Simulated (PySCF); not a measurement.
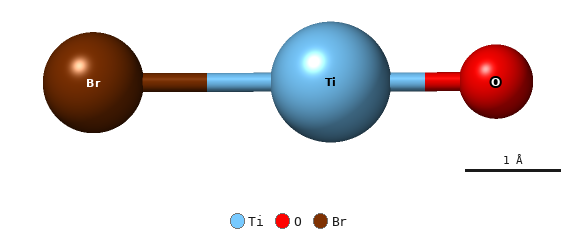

**Figure 1.** The structure as given in the input (ball-and-stick view, seen on its broad side). Sticks mark near contacts. Bond lengths as drawn: Br–Ti 2.50 Å and O–Ti 1.74 Å.

# Run report: TiOBr, single-point calculation

- system: TiOBr, multiplicity 2
- method: UKS-based PBE0, Ti def2-TZVP, O def2-TZVP, Br def2-TZVP; non-relativistic Hamiltonian; density fitting (PySCF 2.14.0)

### Input
```python
from pyscf import gto, scf, dft
mol = gto.M(atom='''
Ti     0.000000     0.000000     0.000000
O      0.000000     0.000000    -1.740000
Br     0.000000     0.000000     2.500000''',
    basis={'Ti': 'def2-TZVP', 'O': 'def2-TZVP', 'Br': 'def2-TZVP'},
    charge=0, spin=1)
mf = dft.UKS(mol, xc='PBE0')
mf.grids.atom_grid = (50, 194)
aux = {'Ti': 'def2-universal-JKFIT', 'O': 'def2-universal-JKFIT', 'Br': 'def2-universal-JKFIT'}
mf = mf.density_fit(auxbasis=aux)
mf.conv_tol = 1e-08
mf.diis_space = 10
mf.max_cycle = 60
mf.init_guess = 'minao'
mf.verbose = 4
mf.kernel()
```

The script is an equivalent of the set-up of the self-consistent field. The run itself was carried out by a driver, which started from the orbitals of the step before it where there was one and computed the further properties.

Machine: 4 threads of Arm Neoverse V2, 24 GiB of memory available, shared host.

Launch command:
```bash
OMP_NUM_THREADS=4 python axn.py task.json out
```

### What the program printed
```
init E= -3497.05201629793
  alpha nocc = 33  HOMO = -0.169148867801448  LUMO = -0.133423927317599
  beta  nocc = 32  HOMO = -0.351449146924694  LUMO = -0.16914886780145
cycle= 1 E= -3497.78005643543  delta_E= -0.728  |g|= 1.06  |ddm|= 1.42
  alpha nocc = 33  HOMO = -0.342999786859051  LUMO = -0.341115527356383
  beta  nocc = 32  HOMO = -0.388568658727415  LUMO = -0.341115527356401
  HOMO = -0.342999786859  LUMO = -0.341115527356  gap/eV = 0.05127
cycle= 2 E= -3477.50868982908  delta_E= 20.3  |g|= 6.82  |ddm|= 2.74
  alpha nocc = 33  HOMO = -0.238005458404837  LUMO = -0.214343713514433
cycle= 3 E= -3491.69485502837  delta_E= -14.2  |g|= 3.61  |ddm|= 1.88
  alpha nocc = 33  HOMO = -0.240339866352022  LUMO = -0.195214428453864
  beta  nocc = 32  HOMO = -0.273066029738053  LUMO = -0.223928662580432
  HOMO = -0.240339866352  LUMO = -0.22392866258  gap/eV = 0.44657
cycle= 4 E= -3497.88223253891  delta_E= -6.19  |g|= 1.18  |ddm|=  1.3
  alpha nocc = 33  HOMO = -0.25819609927338  LUMO = -0.129552165422677
  beta  nocc = 32  HOMO = -0.27612931419935  LUMO = -0.149571351835992
  HOMO = -0.258196099273  LUMO = -0.149571351836  gap/eV = 2.95583
cycle= 5 E= -3497.7327581396  delta_E= 0.149  |g|= 1.36  |ddm|= 0.375
  alpha nocc = 33  HOMO = -0.263698591286985  LUMO = -0.134012901838354
  beta  nocc = 32  HOMO = -0.282660813000298  LUMO = -0.155982421289987
  HOMO = -0.263698591287  LUMO = -0.15598242129  gap/eV = 2.93111
cycle= 6 E= -3497.76622610137  delta_E= -0.0335  |g|= 1.33  |ddm|= 0.0494
  alpha nocc = 33  HOMO = -0.262835379161627  LUMO = -0.136076289076761
  beta  nocc = 32  HOMO = -0.279153527585829  LUMO = -0.157368665293723
  HOMO = -0.262835379162  LUMO = -0.157368665294  gap/eV = 2.86990
cycle= 7 E= -3497.69740779753  delta_E= 0.0688  |g|=  1.4  |ddm|= 0.0345
  alpha nocc = 33  HOMO = -0.260416026247443  LUMO = -0.111874617291029
  beta  nocc = 32  HOMO = -0.309608144592133  LUMO = -0.119603595320138
  HOMO = -0.260416026247  LUMO = -0.11960359532  gap/eV = 3.83170
cycle= 8 E= -3498.23175062689  delta_E= -0.534  |g|= 0.597  |ddm|= 0.318
  alpha nocc = 33  HOMO = -0.256603620443008  LUMO = -0.0927201340954191
  beta  nocc = 32  HOMO = -0.306998420794811  LUMO = -0.0998971665756312
  HOMO = -0.256603620443  LUMO = -0.0998971665756  gap/eV = 4.26420
cycle= 9 E= -3498.35928097582  delta_E= -0.128  |g|= 0.104  |ddm|= 0.215
  alpha nocc = 33  HOMO = -0.268215109262882  LUMO = -0.078069095156276
  beta  nocc = 32  HOMO = -0.306818056041379  LUMO = -0.0967727292231836
  HOMO = -0.268215109263  LUMO = -0.0967727292232  gap/eV = 4.66518
cycle= 10 E= -3498.36449503111  delta_E= -0.00521  |g|= 0.036  |ddm|= 0.0889
  alpha nocc = 33  HOMO = -0.271576484036505  LUMO = -0.0804881898437372
  beta  nocc = 32  HOMO = -0.309369563868936  LUMO = -0.0980469429883472
  HOMO = -0.271576484037  LUMO = -0.0980469429883  gap/eV = 4.72198
cycle= 11 E= -3498.36529935887  delta_E= -0.000804  |g|= 0.0124  |ddm|= 0.0283
  alpha nocc = 33  HOMO = -0.273174314731592  LUMO = -0.0834354866850042
  beta  nocc = 32  HOMO = -0.30877247614185  LUMO = -0.0999778439691068
  HOMO = -0.273174314732  LUMO = -0.0999778439691  gap/eV = 4.71292
cycle= 12 E= -3498.36560738714  delta_E= -0.000308  |g|= 0.00755  |ddm|= 0.0248
  alpha nocc = 33  HOMO = -0.272320454025385  LUMO = -0.0834883330684292
  beta  nocc = 32  HOMO = -0.308109226400837  LUMO = -0.100303699295665
  HOMO = -0.272320454025  LUMO = -0.100303699296  gap/eV = 4.68081
cycle= 13 E= -3498.36575413474  delta_E= -0.000147  |g|= 0.00333  |ddm|= 0.0208
  alpha nocc = 33  HOMO = -0.272441769766563  LUMO = -0.0843010730964321
  beta  nocc = 32  HOMO = -0.308310398294709  LUMO = -0.100908645025202
  HOMO = -0.272441769767  LUMO = -0.100908645025  gap/eV = 4.66765
cycle= 14 E= -3498.36578689317  delta_E= -3.28e-05  |g|= 0.00187  |ddm|= 0.0119
  alpha nocc = 33  HOMO = -0.272261350743958  LUMO = -0.084347658439681
  beta  nocc = 32  HOMO = -0.307988877923297  LUMO = -0.100934733260183
  HOMO = -0.272261350744  LUMO = -0.10093473326  gap/eV = 4.66203
cycle= 15 E= -3498.3657912481  delta_E= -4.35e-06  |g|= 0.000466  |ddm|= 0.00387
  alpha nocc = 33  HOMO = -0.272286929943257  LUMO = -0.0844173928291747
  beta  nocc = 32  HOMO = -0.307964549931936  LUMO = -0.100959846330997
  HOMO = -0.272286929943  LUMO = -0.100959846331  gap/eV = 4.66205
cycle= 16 E= -3498.36579192904  delta_E= -6.81e-07  |g|= 0.000259  |ddm|= 0.00141
  alpha nocc = 33  HOMO = -0.272298037161908  LUMO = -0.0844341962884457
  beta  nocc = 32  HOMO = -0.307960357650442  LUMO = -0.100968558950983
  HOMO = -0.272298037162  LUMO = -0.100968558951  gap/eV = 4.66211
cycle= 17 E= -3498.36579209852  delta_E= -1.69e-07  |g|= 9.3e-05  |ddm|= 0.000749
  alpha nocc = 33  HOMO = -0.272296311977912  LUMO = -0.0844392455140313
  beta  nocc = 32  HOMO = -0.307953070423759  LUMO = -0.100968748224029
  HOMO = -0.272296311978  LUMO = -0.100968748224  gap/eV = 4.66206
cycle= 18 E= -3498.36579212416  delta_E= -2.56e-08  |g|= 3.18e-05  |ddm|= 0.00032
  alpha nocc = 33  HOMO = -0.272294951047348  LUMO = -0.0844411435805147
  beta  nocc = 32  HOMO = -0.307948583938438  LUMO = -0.100969631665997
  HOMO = -0.272294951047  LUMO = -0.100969631666  gap/eV = 4.66200
cycle= 19 E= -3498.36579212941  delta_E= -5.25e-09  |g|= 1.98e-05  |ddm|= 0.000128
  alpha nocc = 33  HOMO = -0.272296235625689  LUMO = -0.0844422556983405
  beta  nocc = 32  HOMO = -0.307949730536604  LUMO = -0.100969583191643
  HOMO = -0.272296235626  LUMO = -0.100969583192  gap/eV = 4.66204
```

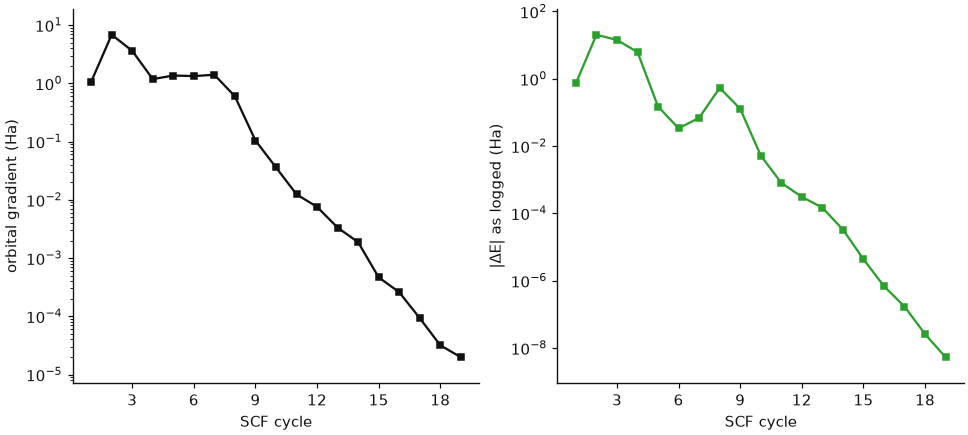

**Figure 2.** Convergence of the self-consistent field: orbital gradient and size of the energy change against the SCF cycle. The residual comes down, with one marked jump up, by a factor of about 6, at step 2.

```
Extra cycle  E= -3498.36579213212  delta_E= -2.7e-09  |g|= 3.62e-05  |ddm|= 7.61e-05
converged SCF energy = -3498.36579213212  <S^2> = 0.77071098  2S+1 = 2.0206048
```

### Results in brief

```tsv
quantity	value
outcome	converged
SCF energy	−3498.365792 hartree
wall time	24 s (CPU time 66 s)
peak memory	0.47 GiB
```
